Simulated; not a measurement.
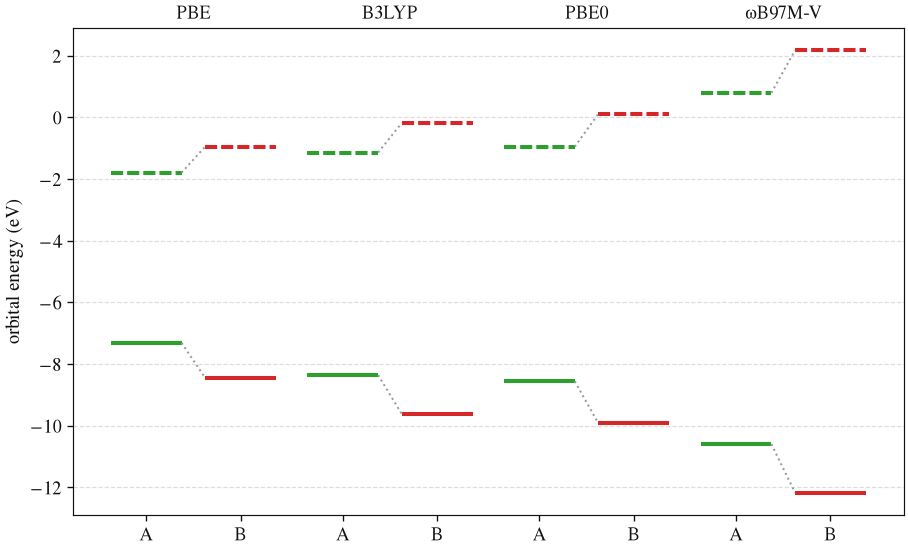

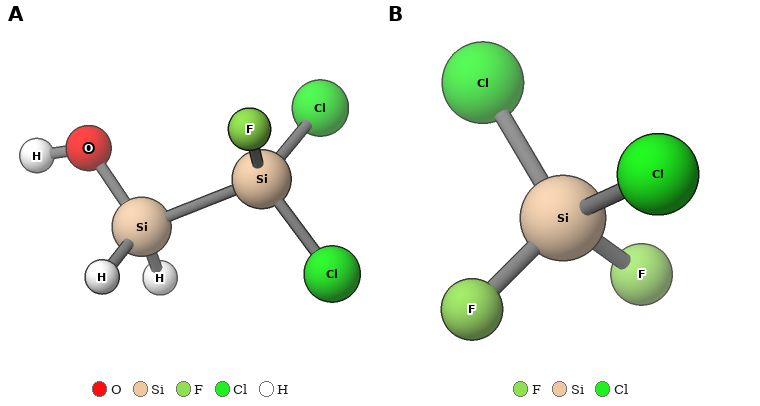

One change: A, Si₂H₃OCl₂F (SMILES O[SiH2][Si](F)(Cl)Cl), becomes B, SiCl₂F₂ (SMILES F[Si](F)(Cl)Cl). SiH₃O (bound through Si) on Si is replaced by F. HOMO (solid) and LUMO (dashed) computed in def2-TZVPP at PBE0-D4/def2-TZVP geometries, both minima by their frequencies, gas phase. Empty levels above zero depend strongly on the basis.

> What does the change do to HOMO and LUMO?

PBE: the HOMO falls by 1.14 eV, the LUMO rises by 0.85 eV, and the separation goes from 5.52 to 7.50 eV. B3LYP: the HOMO falls by 1.26 eV, the LUMO rises by 0.96 eV, and the separation goes from 7.22 to 9.44 eV. PBE0: the HOMO falls by 1.36 eV, the LUMO rises by 1.07 eV, and the separation goes from 7.61 to 10.04 eV. ωB97M-V: the HOMO falls by 1.57 eV, the LUMO rises by 1.38 eV, and the separation goes from 11.39 to 14.34 eV.

> Do the functionals agree on the effect?

They agree on the direction for both levels; the HOMO shift lies between −1.57 and −1.14 eV and the LUMO shift between 0.85 and 1.38 eV, while the separations themselves differ by up to 6.8 eV between functionals.

Caveats: one conformer of each flexible molecule.
